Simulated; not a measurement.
## Run report: CuSi$_{16}$, geometry relaxation (part 3 of 3)

The same run, continued: CuSi$_{16}$ (defect cell, 17 atoms in the cell); DFT LDA, scalar-relativistic, plane waves, PAW, PAW set soft_1, spin-polarised; cutoff 420 eV, 2×2×2 k-mesh, Fermi–Dirac smearing of 0.02 eV, collinear spins. It belongs to a series of runs on one base structure; here: end point A relaxed.

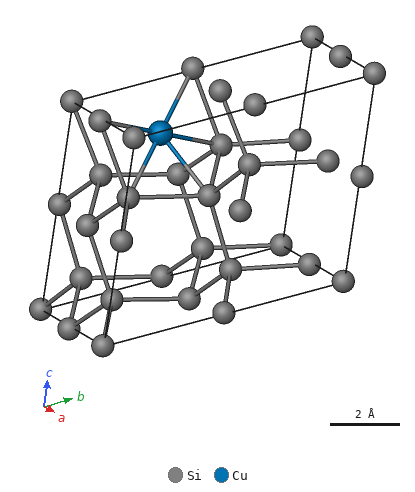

*The geometry at step 15 of the log (ball-and-stick view of the cell of the calculation, seen slightly off an axis).*

### Input
```yaml
crystal:
  lattice:
    - [0.0, 5.43, 5.43]
    - [5.43, 0.0, 5.43]
    - [5.43, 5.43, 0.0]
  atoms:
    - { symbol: Si, position: [0.0, 0.0, 0.0] }
    - { symbol: Si, position: [0.125, 0.125, 0.125] }
    - { symbol: Si, position: [0.0, 0.0, 0.5] }
    - { symbol: Si, position: [0.125, 0.125, 0.625] }
    - { symbol: Si, position: [0.0, 0.5, 0.0] }
    - { symbol: Si, position: [0.125, 0.625, 0.125] }
    - { symbol: Si, position: [0.0, 0.5, 0.5] }
    - { symbol: Si, position: [0.125, 0.625, 0.625] }
    - { symbol: Si, position: [0.5, 0.0, 0.0] }
    - { symbol: Si, position: [0.625, 0.125, 0.125] }
    - { symbol: Si, position: [0.5, 0.0, 0.5] }
    - { symbol: Si, position: [0.625, 0.125, 0.625] }
    - { symbol: Si, position: [0.5, 0.5, 0.0] }
    - { symbol: Si, position: [0.625, 0.625, 0.125] }
    - { symbol: Si, position: [0.5, 0.5, 0.5] }
    - { symbol: Si, position: [0.625, 0.625, 0.625] }
    - { symbol: Cu, position: [0.2475377, 0.2554014, 0.7594515], spin: 1.0 }
magnetization:
  spin_polarized: true
basis:
  ecutwfc: 420.0
kpoints:
  mp_grid: { grid: [2, 2, 2] }
hamiltonian:
  xc: lda
  pseudopotentials: { kind: paw, paw: { folder: soft_1 } }
scf:
  occupations: { method: fermi_dirac, width: 0.02 }
  lower_state_search: "off"
relax:
  f_tol: 0.03
  max_steps: 60
  adjacent_minimum: "off"
```

Launched with:
```bash
dft run input.yaml --threads 2 --pin off --max-ram 5120MiB --backend cpu --events-out ev --progress --plain --runs-dir out
```

### Results in brief

- outcome: converged
- electrons treated: 83
- free energy: −16291.3557 eV
- Fermi energy: 7.342 eV
- net moment of the cell: 0.00 μB
- integrated absolute moment: 0.00 μB
- final volume: 320.21 Å³
- largest force (length of the vector) at the end: 0.015 eV/Å
- hardware: 2 threads of Arm Neoverse V1, 24 GiB of memory available, shared host
- wall time: 2.2 min (CPU time 4.4 min)
- peak memory: 0.69 GiB

Warnings of the run: the PAW datasets were made with another functional; starting moments were lost or changed. The k-point mesh may be coarse for a cell of this size, so the results may not be converged.
